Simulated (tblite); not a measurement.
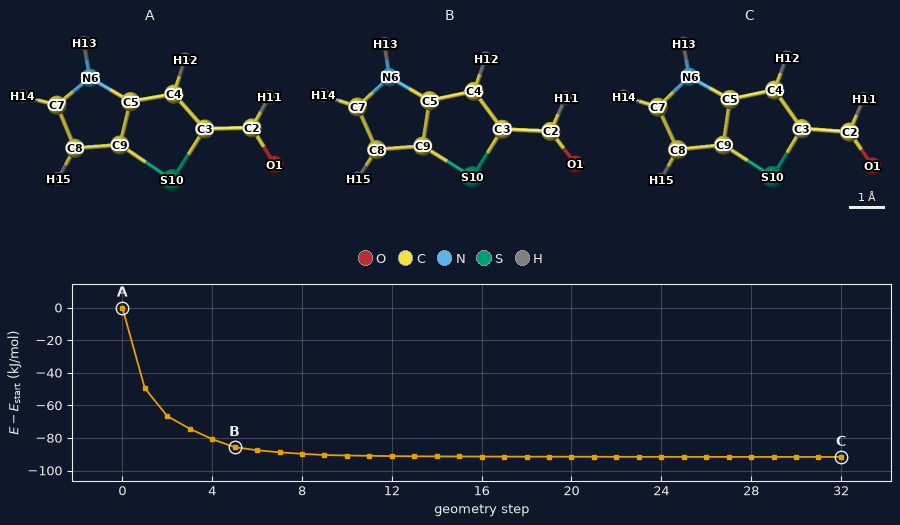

Frames of a relaxation of C$_{7}$H$_{5}$NOS, marked on the history of the run. Style: ball-and-stick. Shown from a free direction.

The calculation used GFN2-xTB geometry optimisation, gas phase (tblite 0.8.0). 

Question: Describe the path.

Answer: The largest move after the best rigid fit is that of H11, 0.18 Å. Largest moves by element: H 0.18 Å, C 0.16 Å, S 0.10 Å, O 0.08 Å, N 0.03 Å. Near-neighbour distances that change, for instance: C9–S10 1.847 → 1.719 Å, C3–S10 1.884 → 1.757 Å, O1–C2 1.268 → 1.208 Å, C4–C5 1.340 → 1.396 Å. Among the angles between lasting bonds that change: C3–C2–H11 123.8° → 112.7°, C3–C4–C5 120.1° → 111.0°, O1–C2–C3 117.6° → 126.1°. The energy falls by 91.6 kJ/mol in 32 geometry steps. From step 0 to 5: C2 moves most (0.12 Å), energy −85.6 kJ/mol. From step 5 to 32: O1 moves most (0.11 Å), energy −6.01 kJ/mol.

```json
{"step": "0", "E − E(0), kJ/mol": "0.00"}
{"step": "1", "E − E(0), kJ/mol": "-49.42"}
{"step": "2", "E − E(0), kJ/mol": "-66.57"}
{"step": "3", "E − E(0), kJ/mol": "-74.33"}
{"step": "4", "E − E(0), kJ/mol": "-80.71"}
{"step": "5", "E − E(0), kJ/mol": "-85.64"}
{"step": "6", "E − E(0), kJ/mol": "-87.54"}
{"step": "7", "E − E(0), kJ/mol": "-88.81"}
{"step": "8", "E − E(0), kJ/mol": "-89.74"}
{"step": "9", "E − E(0), kJ/mol": "-90.46"}
{"step": "10", "E − E(0), kJ/mol": "-90.76"}
{"step": "11", "E − E(0), kJ/mol": "-90.96"}
{"step": "12", "E − E(0), kJ/mol": "-91.14"}
{"step": "13", "E − E(0), kJ/mol": "-91.27"}
{"step": "15", "E − E(0), kJ/mol": "-91.36"}
{"step": "16", "E − E(0), kJ/mol": "-91.41"}
{"step": "17", "E − E(0), kJ/mol": "-91.46"}
{"step": "18", "E − E(0), kJ/mol": "-91.49"}
{"step": "19", "E − E(0), kJ/mol": "-91.50"}
{"step": "20", "E − E(0), kJ/mol": "-91.51"}
{"step": "22", "E − E(0), kJ/mol": "-91.56"}
{"step": "23", "E − E(0), kJ/mol": "-91.59"}
{"step": "24", "E − E(0), kJ/mol": "-91.60"}
{"step": "25", "E − E(0), kJ/mol": "-91.61"}
{"step": "26", "E − E(0), kJ/mol": "-91.61"}
{"step": "27", "E − E(0), kJ/mol": "-91.62"}
{"step": "29", "E − E(0), kJ/mol": "-91.64"}
{"step": "30", "E − E(0), kJ/mol": "-91.65"}
{"step": "31", "E − E(0), kJ/mol": "-91.65"}
{"step": "32", "E − E(0), kJ/mol": "-91.65"}
```
